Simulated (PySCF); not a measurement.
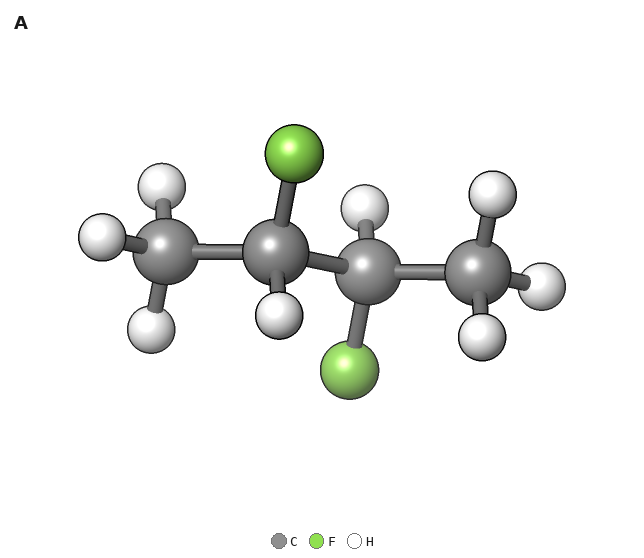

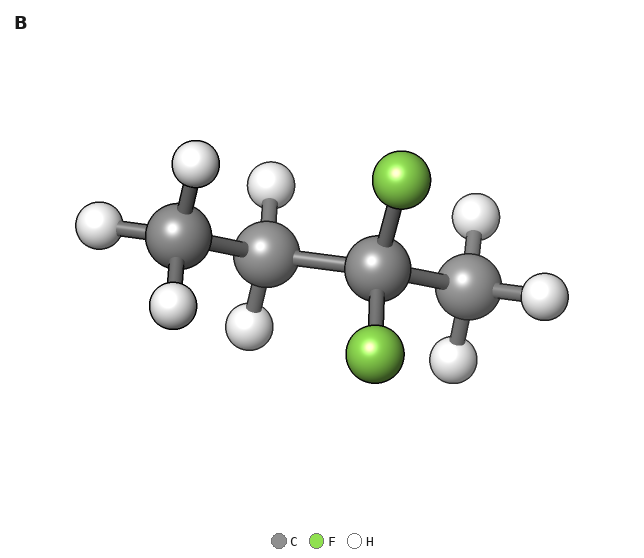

2 stationary structures of one formula. Geometries: PBE0-D3(BJ)/def2-SVP. Electronic energies: PBE0-D3(BJ)/def2-SVP (PySCF 2.14.0), without zero-point energy. No frequency run is at hand to confirm each as a minimum. Each is one conformer, not always the lowest.

How are they related?

Answer. They are constitutional isomers of C4H8F2: A `C[C@H](F)[C@@H](C)F`, B `CCC(C)(F)F`.

Rank them by energy, lowest first.

Answer. B is lowest; A lies 47.1 kJ/mol above it.

Run times: of two timed runs behind this (PBE0-D3(BJ)/def2-SVP geometry optimisation; inputs of 14 atoms), the shorter took 24 s of wall time and the longer 27 s, on one thread (processor not recorded).
